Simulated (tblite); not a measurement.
**Geometry relaxation of C6H13FOSi2 (part 1 of 3)**

C6H13FOSi2, computed with GFN2-xTB geometry optimisation, gas phase (tblite 0.8.0).

It belongs to a series of runs on one base structure; here: CH2 replaced by C=O.

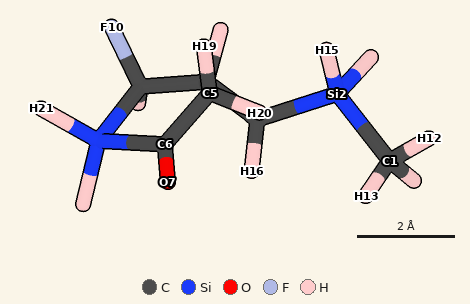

Figure 1. The input geometry (stick view, seen at a tilt; atoms are numbered from 1 in the order of the input).

Key numbers

- outcome: converged
- total energy: −862.7279 eV
- hardware: 1 CPU thread, shared host
- wall time: 3.5 s
- peak memory: 0.18 GiB

The input
```
{"job": {"kind": "relax", "xc": "GFN2-xTB", "basis": "xTB"}, "charge": 0, "multiplicity": 1}
C      3.152600    -0.961900     0.488300
Si     2.095000     0.569600     0.409000
C      0.687900     0.461800    -0.779000
C     -0.593800     0.788500    -0.038200
C     -0.850800    -0.158700     1.086700
C     -1.742500    -1.264200     0.664800
O     -1.817800    -2.408400     1.065300
Si    -2.790200    -0.533800    -0.677500
C     -1.779700     1.010300    -0.878300
F     -2.523400     2.043900    -0.317300
H      3.894800    -0.883400    -0.329800
H      3.748700    -0.896300     1.433000
H      2.597700    -1.901200     0.528600
H      2.940100     1.734600     0.093400
H      1.512500     0.779800     1.760900
H      0.617000    -0.600400    -1.102600
H      0.833400     1.079100    -1.684000
H     -0.390400     1.775300     0.458300
H     -1.198000     0.407700     1.977000
H      0.132400    -0.661600     1.345300
H     -4.149400    -0.212100    -0.167500
H     -2.832400    -1.387000    -1.854000
H     -1.548400     1.245200    -1.926300
```

The first line tells a small driver script what to run in tblite; the rest is the geometry in Å.

Launched with:
```bash
OMP_NUM_THREADS=1 python <driver script> task.json out
```

The program's output
```
step      E/eV     max force
  0    -861.73939    3.027
  1    -862.10726    1.233
  2    -862.20226    1.273
  3    -862.30041    0.779
  4    -862.37740    0.525
  5    -862.41170    0.348
  6    -862.43129    0.320
  7    -862.44880    0.334
  8    -862.46323    0.353
  9    -862.47907    0.279
 10    -862.49283    0.311
 11    -862.50333    0.254
 12    -862.51275    0.240
 13    -862.52235    0.217
 14    -862.53109    0.203
 15    -862.53901    0.205
 16    -862.54637    0.223
 17    -862.55424    0.205
 18    -862.56259    0.189
 19    -862.56913    0.163
 20    -862.57308    0.148
 21    -862.57604    0.153
 22    -862.57949    0.155
 23    -862.58383    0.175
 24    -862.58803    0.130
 25    -862.59112    0.102
 26    -862.59341    0.090
 27    -862.59549    0.090
 28    -862.59733    0.095
 29    -862.59882    0.090
 30    -862.60014    0.086
 31    -862.60167    0.092
 32    -862.60364    0.120
 33    -862.60589    0.114
 34    -862.60807    0.085
 35    -862.60989    0.089
 36    -862.61130    0.074
 37    -862.61252    0.080
 38    -862.61401    0.091
 39    -862.61628    0.150
 40    -862.61957    0.183
 41    -862.62336    0.164
 42    -862.62675    0.116
 43    -862.62977    0.127
 44    -862.63328    0.175
 45    -862.63823    0.215
 46    -862.64427    0.180
 47    -862.65019    0.196
 48    -862.65533    0.186
 49    -862.65996    0.170
 50    -862.66151    0.291
 51    -862.66703    0.169
 52    -862.66914    0.075
 53    -862.67113    0.079
 54    -862.67199    0.090
 55    -862.67438    0.107
 56    -862.67611    0.083
 57    -862.67727    0.075
 58    -862.67811    0.074
 59    -862.67894    0.078
 60    -862.67973    0.061
 61    -862.68048    0.056
 62    -862.68121    0.074
 63    -862.68201    0.086
 64    -862.68295    0.075
 65    -862.68392    0.071
 66    -862.68466    0.046
 67    -862.68515    0.047
 68    -862.68561    0.051
 69    -862.68631    0.066
 70    -862.68736    0.089
 71    -862.68853    0.081
 72    -862.68941    0.075
 73    -862.68997    0.069
 74    -862.69052    0.069
 75    -862.69130    0.064
 76    -862.69298    0.079
 77    -862.69363    0.060
 78    -862.69410    0.048
 79    -862.69452    0.054
 80    -862.69519    0.060
 81    -862.69594    0.078
 82    -862.69663    0.066
 83    -862.69713    0.046
 84    -862.69752    0.039
 85    -862.69789    0.051
 86    -862.69827    0.058
 87    -862.69862    0.033
 88    -862.69893    0.037
 89    -862.69919    0.042
 90    -862.69942    0.042
 91    -862.69964    0.053
 92    -862.69989    0.039
 93    -862.70007    0.027
 94    -862.70020    0.024
 95    -862.70031    0.022
 96    -862.70042    0.021
 97    -862.70055    0.023
 98    -862.70065    0.018
 99    -862.70073    0.018
100    -862.70081    0.017
101    -862.70092    0.022
102    -862.70106    0.025
103    -862.70119    0.022
104    -862.70129    0.019
105    -862.70136    0.021
106    -862.70144    0.019
107    -862.70151    0.017
108    -862.70157    0.017
109    -862.70162    0.016
110    -862.70166    0.014
111    -862.70169    0.014
112    -862.70172    0.013
113    -862.70175    0.015
114    -862.70179    0.017
115    -862.70183    0.015
116    -862.70188    0.015
117    -862.70193    0.014
118    -862.70199    0.015
119    -862.70204    0.018
120    -862.70209    0.019
121    -862.70214    0.016
122    -862.70221    0.016
123    -862.70228    0.018
124    -862.70234    0.016
125    -862.70240    0.015
126    -862.70246    0.020
127    -862.70255    0.024
128    -862.70267    0.025
129    -862.70281    0.031
130    -862.70297    0.033
131    -862.70320    0.043
132    -862.70355    0.065
133    -862.70403    0.075
134    -862.70457    0.062
135    -862.70515    0.051
136    -862.70578    0.064
137    -862.70651    0.069
138    -862.70705    0.086
139    -862.70778    0.080
140    -862.70843    0.061
141    -862.70948    0.072
142    -862.71014    0.133
143    -862.71121    0.136
144    -862.71197    0.108
145    -862.71225    0.128
146    -862.71280    0.051
147    -862.71334    0.073
148    -862.71397    0.036
149    -862.71436    0.036
150    -862.71465    0.061
151    -862.71483    0.039
152    -862.71501    0.025
153    -862.71522    0.031
154    -862.71536    0.049
155    -862.71553    0.039
156    -862.71576    0.034
157    -862.71602    0.036
158    -862.71633    0.048
159    -862.71669    0.071
160    -862.71712    0.060
161    -862.71764    0.066
162    -862.71826    0.066
163    -862.71901    0.068
164    -862.71982    0.061
165    -862.72068    0.060
166    -862.72143    0.048
167    -862.72207    0.063
168    -862.72256    0.065
169    -862.72308    0.062
170    -862.72355    0.050
171    -862.72398    0.044
172    -862.72436    0.049
173    -862.72476    0.056
174    -862.72530    0.084
175    -862.72598    0.096
176    -862.72659    0.069
177    -862.72695    0.044
178    -862.72715    0.043
179    -862.72731    0.044
180    -862.72747    0.038
181    -862.72762    0.021
182    -862.72770    0.013
183    -862.72776    0.015
184    -862.72780    0.014
185    -862.72784    0.010
186    -862.72787    0.011
187    -862.72789    0.010
```

Trajectory as extended XYZ (Å, eV, eV/Å), 21 of the 188 frames kept, from step=0 to step=187
```
23
Properties=species:S:1:pos:R:3:forces:R:3 step=0 energy=-861.73939
C     3.1526   -0.9619    0.4883    1.2300   0.0100   0.6300
Si    2.0950    0.5696    0.4090    0.9310   1.0290   1.1740
C     0.6879    0.4618   -0.7790   -0.7260  -1.1830  -1.2350
C    -0.5938    0.7885   -0.0382    1.7800   2.3160   0.7940
C    -0.8508   -0.1587    1.0867    1.7410  -1.3280   1.5670
C    -1.7425   -1.2642    0.6648   -0.6090  -0.8200   0.3740
O    -1.8178   -2.4084    1.0653    0.5330   0.5280   0.3170
Si   -2.7902   -0.5338   -0.6775   -2.5430  -0.7750  -1.0600
C    -1.7797    1.0103   -0.8783   -0.8810   0.1610  -1.0460
F    -2.5234    2.0439   -0.3173   -0.0790   0.4450  -0.3150
H     3.8948   -0.8834   -0.3298   -0.5620  -0.6620   0.4070
H     3.7487   -0.8963    1.4330   -0.4260  -0.1910  -0.7650
H     2.5977   -1.9012    0.5286    0.3580   0.1870  -0.3620
H     2.9401    1.7346    0.0934   -0.0770  -0.0480   0.0160
H     1.5125    0.7798    1.7609    0.4150   0.2270  -0.1420
H     0.6170   -0.6004   -1.1026   -0.0860   0.5050  -0.2550
H     0.8334    1.0791   -1.6840   -0.2290  -0.2620   0.4620
H    -0.3904    1.7753    0.4583   -0.0810  -0.2760  -0.3850
H    -1.1980    0.4077    1.9770   -0.0680  -0.6930  -0.4060
H     0.1324   -0.6616    1.3453   -1.0420   0.4750   0.2570
H    -4.1494   -0.2121   -0.1675    0.4310  -0.0670  -0.1710
H    -2.8324   -1.3870   -1.8540    0.0020  -0.0580  -0.1720
H    -1.5484    1.2452   -1.9263   -0.0130   0.4830   0.3130
23
Properties=species:S:1:pos:R:3:forces:R:3 step=9 energy=-862.47907
C     3.2205   -0.9525    0.5129   -0.0730   0.0550  -0.0630
Si    2.1645    0.6259    0.4366    0.1400  -0.0460   0.0470
C     0.6815    0.4272   -0.7732    0.1990   0.0070   0.0830
C    -0.5695    0.8299   -0.0059   -0.0030   0.0100   0.0460
C    -0.8208   -0.1941    1.1054   -0.1040   0.0020  -0.0070
C    -1.7653   -1.2716    0.6531   -0.2100  -0.1300   0.0700
O    -1.7715   -2.3791    1.1361   -0.0640  -0.0350  -0.0780
Si   -2.9062   -0.5762   -0.7309   -0.0970  -0.0550  -0.0690
C    -1.8205    1.0042   -0.8802   -0.0800  -0.0480  -0.0400
F    -2.5577    2.0877   -0.3969   -0.0320   0.0010   0.0910
H     3.9057   -0.9968   -0.3288    0.0310  -0.0280   0.0510
H     3.8057   -0.9572    1.4290    0.0070  -0.0470  -0.1160
H     2.6208   -1.8612    0.4896    0.0310   0.0910   0.0490
H     2.9739    1.8013    0.0768   -0.0470  -0.0820  -0.0620
H     1.6300    0.8823    1.7938    0.1880   0.0740  -0.1360
H     0.5704   -0.5884   -1.1500    0.0080  -0.1100   0.0360
H     0.8186    1.0608   -1.6486   -0.0300   0.0940   0.0110
H    -0.3721    1.8096    0.4247   -0.0280   0.2010   0.1910
H    -1.2655    0.2793    1.9822   -0.1510   0.0530   0.0050
H     0.0874   -0.6859    1.4422    0.1400   0.0450   0.0500
H    -4.2244   -0.2111   -0.1930    0.1790  -0.1010  -0.1570
H    -2.8653   -1.4227   -1.9295   -0.0700   0.1240   0.1080
H    -1.5450    1.3156   -1.8896    0.0680  -0.0740  -0.1100
23
Properties=species:S:1:pos:R:3:forces:R:3 step=19 energy=-862.56913
C     3.2635   -0.9614    0.4844   -0.1050   0.0870  -0.0410
Si    2.2523    0.6528    0.4118    0.0470  -0.0150   0.0240
C     0.6891    0.4512   -0.6924    0.1270  -0.0140   0.0040
C    -0.5849    0.8314    0.0556   -0.0340  -0.0030  -0.0600
C    -0.8812   -0.2039    1.1435   -0.0810  -0.0320  -0.0290
C    -1.7993   -1.2987    0.6456   -0.0840  -0.0040  -0.0310
O    -1.8433   -2.4115    1.1111    0.0910   0.0300   0.0130
Si   -2.9096   -0.5935   -0.7689    0.1130  -0.0210   0.0240
C    -1.8073    0.9823   -0.8708   -0.0810   0.0610  -0.0340
F    -2.5674    2.0600   -0.4117   -0.0560   0.0590   0.0190
H     3.9341   -1.0682   -0.3646   -0.0370   0.0490   0.0350
H     3.8666   -0.9915    1.3891   -0.0250   0.0020  -0.0990
H     2.6106   -1.8320    0.4902    0.0380   0.0140   0.0400
H     3.0316    1.8047   -0.0701    0.0200  -0.1190  -0.0540
H     1.8386    1.0033    1.7810    0.0010  -0.0140  -0.0060
H     0.5882   -0.5662   -1.0713   -0.0080  -0.0780   0.0110
H     0.8023    1.0907   -1.5676   -0.0340   0.0530  -0.0310
H    -0.4256    1.8073    0.5244   -0.0050   0.0430  -0.0110
H    -1.4192    0.2723    1.9666   -0.0540  -0.0160   0.0630
H     0.0435   -0.6186    1.5388   -0.0210  -0.1000   0.1270
H    -4.2511   -0.2591   -0.3033    0.0310   0.0140   0.0150
H    -2.9254   -1.4031   -1.9838    0.0750   0.0130   0.0060
H    -1.5110    1.2786   -1.8818    0.0860  -0.0120   0.0160
23
Properties=species:S:1:pos:R:3:forces:R:3 step=28 energy=-862.59733
C     3.2553   -0.9552    0.4623   -0.0260   0.0300  -0.0030
Si    2.2689    0.6681    0.4035    0.0570  -0.0440   0.0170
C     0.6808    0.4580   -0.6538    0.0740  -0.0270   0.0150
C    -0.5992    0.8306    0.0934    0.0070  -0.0010  -0.0370
C    -0.9291   -0.2044    1.1767   -0.0260   0.0060  -0.0190
C    -1.8100   -1.3116    0.6417   -0.0030   0.0130  -0.0320
O    -1.8301   -2.4289    1.0969    0.0140   0.0040  -0.0290
Si   -2.8860   -0.5997   -0.7928    0.0700  -0.0340   0.0320
C    -1.8001    0.9856   -0.8626   -0.0150   0.0390  -0.0070
F    -2.5756    2.0638   -0.4317   -0.0260   0.0180   0.0300
H     3.9023   -1.0582   -0.4048   -0.0500  -0.0260   0.0130
H     3.8893   -0.9792    1.3440    0.0050  -0.0150  -0.0380
H     2.6056   -1.8265    0.4995    0.0330   0.0160   0.0000
H     3.0936    1.7332   -0.1874   -0.0350  -0.0150   0.0360
H     1.9154    1.0486    1.7791   -0.0200   0.0430  -0.0310
H     0.6034   -0.5653   -1.0252   -0.0910  -0.0280  -0.0020
H     0.7767    1.0980   -1.5329   -0.0370  -0.0080   0.0020
H    -0.4475    1.8112    0.5586    0.0100  -0.0260   0.0220
H    -1.5177    0.2680    1.9685   -0.0340   0.0180   0.0220
H    -0.0362   -0.6272    1.6369    0.0480   0.0500   0.0080
H    -4.2294   -0.2694   -0.3371   -0.0330   0.0110   0.0130
H    -2.8718   -1.3932   -2.0152    0.0620  -0.0140  -0.0250
H    -1.4634    1.2808   -1.8615    0.0180  -0.0110   0.0100
23
Properties=species:S:1:pos:R:3:forces:R:3 step=37 energy=-862.61252
C     3.2461   -0.9651    0.4510   -0.0200   0.0030  -0.0070
Si    2.2606    0.6568    0.3993    0.0480  -0.0350  -0.0020
C     0.6577    0.4343   -0.6349    0.0620   0.0180   0.0140
C    -0.6084    0.8375    0.1180    0.0330   0.0250  -0.0120
C    -0.9547   -0.1907    1.1991    0.0040   0.0220   0.0080
C    -1.7923   -1.3142    0.6321    0.0400   0.0030  -0.0070
O    -1.7891   -2.4418    1.0610    0.0200  -0.0060  -0.0040
Si   -2.8522   -0.6006   -0.8112    0.0520  -0.0440   0.0410
C    -1.7955    1.0021   -0.8490    0.0050   0.0310   0.0120
F    -2.5844    2.0695   -0.4207   -0.0250   0.0180   0.0120
H     3.8484   -1.0723   -0.4475   -0.0280  -0.0370   0.0150
H     3.9251   -0.9853    1.2985   -0.0240   0.0120  -0.0280
H     2.6014   -1.8372    0.5220    0.0120   0.0060   0.0200
H     3.1015    1.6963   -0.2151   -0.0600   0.0010  -0.0020
H     1.9176    1.1145    1.7549   -0.0050  -0.0440  -0.0210
H     0.5385   -0.5890   -0.9998    0.0350   0.0210   0.0260
H     0.7497    1.0720   -1.5162   -0.0050  -0.0440  -0.0320
H    -0.4343    1.8100    0.5899   -0.0230   0.0310  -0.0190
H    -1.5861    0.2749    1.9617   -0.0250   0.0220   0.0200
H    -0.0611   -0.5729    1.6932   -0.0050  -0.0200   0.0210
H    -4.1992   -0.2816   -0.3578   -0.0460  -0.0280  -0.0410
H    -2.7563   -1.3900   -2.0324   -0.0120  -0.0050  -0.0300
H    -1.4379    1.2995   -1.8399   -0.0340   0.0500   0.0150
```

Hardware: one thread of Arm Neoverse N1. The machine was shared with other jobs.
